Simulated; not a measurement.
**Single-point calculation of PbS2**

System: PbS2 (3 atoms in the cell).
Method: DFT r2SCAN, scalar-relativistic, plane waves, PAW, no spin polarisation.

The structure was built on a prototype by a generator; it need not be a known phase. Figures and captions count atoms from 1; the log counts them from 0 in places.

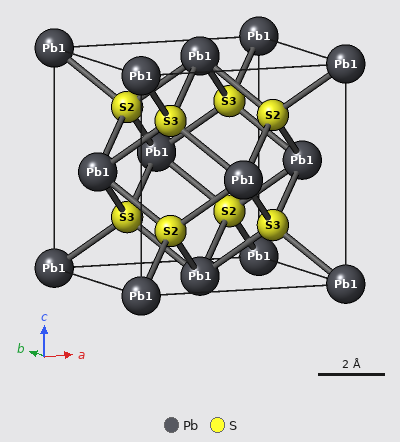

The structure as given in the input (ball-and-stick view of the cell 4 times as large as that of the calculation, set on its symmetry axes, seen slightly off an axis; atoms are numbered from 1 in the order of the input). Near neighbours in the crystal (not all of them lie inside the picture): Pb has 8 S at 2.94 Å; S has 4 Pb at 2.94 Å.

Key numbers:

- outcome: converged
- space group (tolerance 0.01 Å): Fm-3m (225)
- electrons treated: 26
- free energy: −13731.7008 eV
- Fermi energy: 5.742 eV
- gap on the k-point mesh: none (metallic)
- pressure: −1.23 GPa
- largest force (length of the vector): under 0.001 eV/Å
- hardware: 2 threads of Intel Xeon (Sapphire Rapids), 32 GiB of memory available, shared host
- wall time: 3.5 s (CPU time 6.8 s)
- peak memory: 0.61 GiB

Remarks:

Spin–orbit coupling is left out, which matters for Pb.

The input:
```yaml
crystal:
  lattice:
    - [0.0, 3.3910162477, 3.3910162477]
    - [3.3910162477, 0.0, 3.3910162477]
    - [3.3910162477, 3.3910162477, 0.0]
  atoms:
    - { symbol: Pb, position: [0.0, 0.0, 0.0] }
    - { symbol: S, position: [0.25, 0.25, 0.25] }
    - { symbol: S, position: [0.75, 0.75, 0.75] }
basis:
  ecutwfc: 500
  ecutrho_ratio: 4
kpoints:
  mp_grid: { grid: [10, 10, 10] }
hamiltonian:
  xc: r2scan
scf:
  occupations: { method: gaussian, width: 0.05 }
output:
  forces: true
  stress: true
  eigenvalues: true
  populations: true
  write_density: true
  write_potential: true
  elf: true
  volumetric_format: npy
```

Run as:
```bash
dft run input.yaml --threads 2 --pin off --max-ram 2662MiB --backend cpu --events-out ev --progress --plain --runs-dir out
```

What the program printed:
```
Engine: dft, x86_64-unknown-linux-gnu
Pseudopotentials: kind: paw
Pseudopotential: Pb, paw, valence charge 14, recommended cutoff 500 eV (meta_gga), Pb.paw
Pseudopotential: S, paw, valence charge 6, recommended cutoff 500 eV (meta_gga), S.paw
Functional definition: r2SCAN
  parameter k0 = 0.174
  parameter k1 = 0.065
  parameter a1 = 4.9479
  exchange = r2scan_x(k0 = k0, k1 = k1, a1 = a1)
  correlation = r2scan_c
Crystal: 3 atoms, lattice volume = 77.987 Å³
Basis set: ecut = 500 eV, 1989 PW (Γ), exchange–correlation on 144×144×144 points (64 copies of the dense FFT grid, shifted against one another)
Bands: 17, of which v1, the nominal top of the filled ones, is band 13 counted from 1 (12 counted from 0)
Symmetry: 48 space group operations
Space group: Fm-3m (ITA 225), of the structure as read, at distance tolerance 4.3e-5 Å
k-points: 47 of 1000
Non-local potential: Pb, projectors of the file, l = 0: 2, l = 1: 2, l = 2: 2, l = 3: 2
Non-local potential: S, projectors of the file, l = 0: 2, l = 1: 2, l = 2: 2
PAW form: soft (Blöchl's): semilocal exchange-correlation on the pseudo side does not see the compensation charge
PAW frozen core: Pb, regenerated for the run's functional (the file was generated under x = pbe(κ = 0.804, μ = 0.2195149727645171), c = pbe(β = 0.06672455060314922))
PAW frozen core: S, regenerated for the run's functional (the file was generated under x = pbe(κ = 0.804, μ = 0.2195149727645171), c = pbe(β = 0.06672455060314922))
PAW one-centre angular grid: Pb, 590 points (default); XC on 160 Gauss nodes
PAW one-centre angular grid: S, 302 points (default); XC on 160 Gauss nodes
Initial density: superposition of atomic densities (neutral atoms: chi_scale 0, normalization atom), corrected by the library's trained network
Initial wavefunctions: pseudopotential atomic-orbital guess
Functional: x = r2scan, c = r2scan; τ floored in thin density (d = 2e-4 eV/Å³)
SCF iter   1: F=—  HF=-13731.691366 eV  |F-HF|=—  |Δ(HF+E_count)|=         —  Δρ=5.35e-3  dr2=1.43e-2  dr2_τ=1.83e-3  ethr=1.77e-3  ⟨swp⟩=6.8  Hψ=4680  notcnv=0
preconditioner: auto → LDOS  [insulator: Δε(μ)=0.059 eV  Ē_g=13.522 eV  σ=0.050 eV  W_gap=0.52  n_scr=14 (ndim 8)  ℏωp=21.4 eV  f_vac=0.056  D(μ)=3.65/eV (n_scr^D=26)  ε∞_Penn≈3.5  β→1.0]
SCF iter   2: F=—  HF=-13731.704170 eV  |F-HF|=—  |Δ(HF+E_count)|=   1.28e-2  Δρ=3.02e-3  dr2=8.72e-3  dr2_τ=2.06e-4  ethr=5.51e-5  ⟨swp⟩=2.8  Hψ=2030  notcnv=0  defer=1
SCF iter   3: F=—  HF=-13731.700831 eV  |F-HF|=—  |Δ(HF+E_count)|=   3.34e-3  Δρ=6.08e-4  dr2=5.28e-4  dr2_τ=3.12e-6  ethr=3.35e-5  ⟨swp⟩=2.0  Hψ=1596  notcnv=0  defer=1
SCF iter   4: F=—  HF=-13731.700802 eV  |F-HF|=—  |Δ(HF+E_count)|=   2.90e-5  Δρ=1.06e-4  dr2=1.13e-5  dr2_τ=1.78e-6  ethr=2.03e-6  ⟨swp⟩=2.0  Hψ=1081  notcnv=0  defer=1
SCF iter   5: F=—  HF=-13731.700807 eV  |F-HF|=—  |Δ(HF+E_count)|=   5.20e-6  Δρ=2.48e-5  dr2=3.68e-7  dr2_τ=2.00e-8  ethr=4.36e-8  ⟨swp⟩=2.0  Hψ=1412  notcnv=0  defer=1
SCF iter   6: F=-13731.700807 eV  HF=-13731.700807 eV  |F-HF|=3.26e-9  |Δ(HF+E_count)|=   2.22e-8  Δρ=2.74e-6  dr2=4.58e-9  dr2_τ=1.65e-10  ethr=3.85e-10  ⟨swp⟩=10.5  Hψ=6557  notcnv=0
SCF 1 converged in 6 iterations: F = -13731.700807 eV  dr2 = 4.58e-9
  greatest PAW one-centre occupation: 0.980 electrons in one spin orbital (limit 2), on the Pb atom at site 0 (counted from 0), in its partial waves of l = 2
SCF converged after 6 iterations
Free energy (F): -13731.700807 eV
Harris-Foulkes:  -13731.700807 eV  (|F-HF|=3.26e-9)
Internal energy: -13731.696305 eV  (E = F + TS)
E sigma→0 (E₀):  -13731.698556 eV
Entropy (-TS):   -0.004502 eV (-1.501 meV/atom)
Fermi energy:    5.742456 eV
--- Per-component energies (eV) ---
  E_band       = -99.978836
  E_kinetic    = 495.599512
  E_local      = -1503.468833  (includes V_loc(G=0)·N_el)
  E_nonlocal   = 409.061686
  E_hartree    = 581.149149
  E_xc         = -387.823404
  E_vxc        = -328.593739  (∫ρ·V_xc dr)
  E_paw        = -11653.180249  (= ΣΔE_a)
  E_vpaw       = -354.113328  (= ΣTr[D̂ρ^β])
  E_aug_tail   = 0.000020  (compensation charges beyond the density's cutoff)
  E_vtau       = 19.235924  (kinetic-family band-sum trace: ∫τ·v_τ [+ j·A + Jᵃ·Aᵃ] dr)
  E_ewald      = -1673.780156
  E_core_change = 0.745969  (= ΣΔE_core)
  E_smearing   = -0.004502  (= −TS)
  E_closure    = -0.000000  (closes the sum)
  Σ components = -13731.700807   (vs F -13731.700807, Δ=0.00e0)
--- Forces (eV/Å), atoms counted from 1 ---
  atom   1  Pb     0.00000000    -0.00000000    -0.00000000
  atom   2  S      0.00000000    -0.00000000    -0.00000000
  atom   3  S      0.00000000     0.00000000     0.00000000
  max |Σ_I F_I| component: 8.33e-17 eV/Å
--- Stress (GPa, compression-positive) ---
       -1.233106       0.000000       0.000000
        0.000000      -1.233106      -0.000000
       -0.000000       0.000000      -1.233106
  P = ⅓ Tr σ = -1.2331 GPa (-12.331 kbar)
--- Band table (eV; the first three rows and the last of 47) ---
  k-point 0: bands = ["-11.0053", "-11.0053", "-11.0053", "-10.9583", "-10.9583", "-8.0040", "-5.3566", "0.9570", "3.5218", "3.5218", "3.5218", "4.6995", "4.6995", "4.6995", "8.8419", "8.8419", "8.8419"]
  k-point 1: bands = ["-11.0102", "-11.0039", "-11.0039", "-10.9582", "-10.9582", "-7.9368", "-5.3891", "0.6591", "3.3624", "3.4778", "3.4778", "4.6565", "4.6565", "5.1396", "8.9640", "8.9908", "8.9908"]
  k-point 2: bands = ["-11.0233", "-11.0004", "-11.0004", "-10.9579", "-10.9579", "-7.7370", "-5.5007", "-0.0073", "3.2650", "3.3742", "3.3742", "4.5378", "4.5378", "5.7704", "9.4139", "9.4139", "9.4886"]
  k-point 46: bands = ["-11.0525", "-11.0177", "-10.9760", "-10.9632", "-10.9535", "-6.4259", "-6.1167", "-2.4719", "1.5479", "2.9325", "4.0931", "5.3713", "5.9870", "6.1104", "10.8651", "11.0976", "11.7790"]
--- Löwdin populations: 3 sites ---
  site symbol       q [e]
     0     Pb     13.3477
     1      S      6.2697
     2      S      6.2697
  spilling = 0.004340 (of n_electrons = 26.000000)
```

File populations.tsv:
```
# site	symbol	l	j	q
# orbitals = lowdin
# n_electrons = 26.000000
# spilling = 0.004340
0	Pb	0_6S	-	1.777430
0	Pb	1_6P	-	1.574783
0	Pb	2_5D	-	9.995497
1	S	0_3S	-	1.849955
1	S	1_3P	-	4.419765
2	S	0_3S	-	1.849955
2	S	1_3P	-	4.419765
```

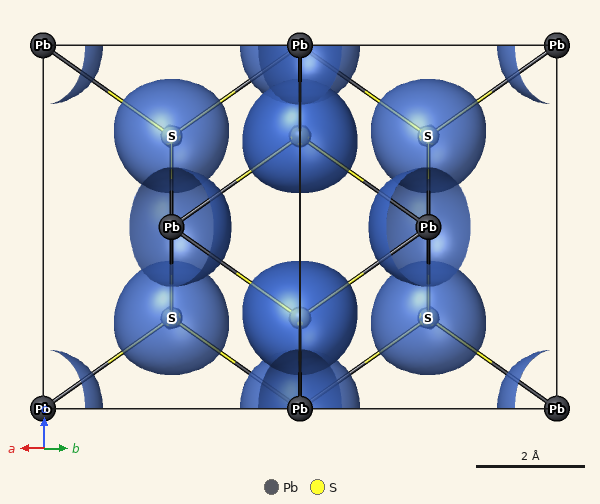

Isosurface of the valence charge density (pseudo) at 0.4 e/Å³ (blue), seen along [110]. Sticks mark near contacts. The outline is the cell set on symmetry axes. At this value the density breaks into separate islands; it holds about 70 % of the electrons treated as valence (semicore included). It is pinched off along the Pb–S (2.94 Å) contacts. On the grid the lowest density along these lines, outside the cores, is 0.23 e/Å³ (Pb–S, 2.94 Å). In a PAW calculation such maps are meaningful between the atoms, not at the nuclei.

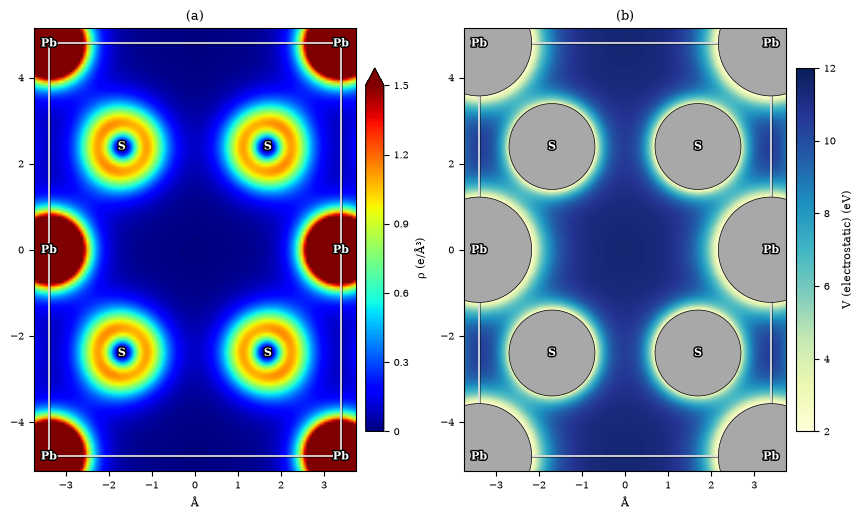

(a) valence pseudo-density; (b) electrostatic potential (local pseudopotential plus Hartree) felt by an electron on the (110) plane of the conventional cell. Grey discs, where drawn, cover atomic cores. Pb–S (2.94 Å): the density is about 0.23 e/Å³ at the midpoint. Away from the nuclei the density in this plane falls to 0.005 e/Å³ at its lowest. Outside the cores the potential energy rises away from the atoms and is highest about 2.9 Å from the nearest atoms; outside the discs it spans about 9 eV, and its zero is arbitrary.

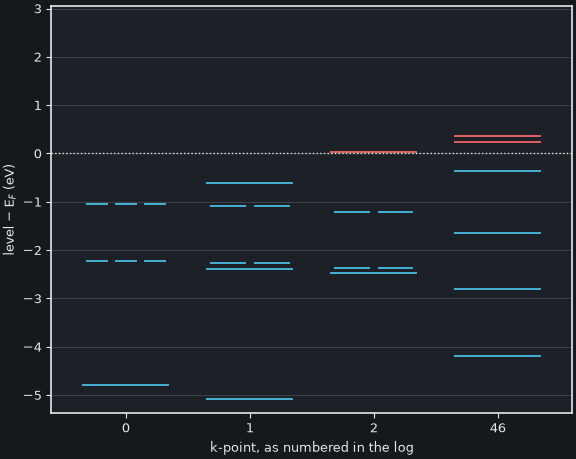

Kohn–Sham levels near the Fermi level (dotted) at the few k-points that the log prints; levels within 0.02 eV of each other stand side by side. The system is metallic on the full mesh.
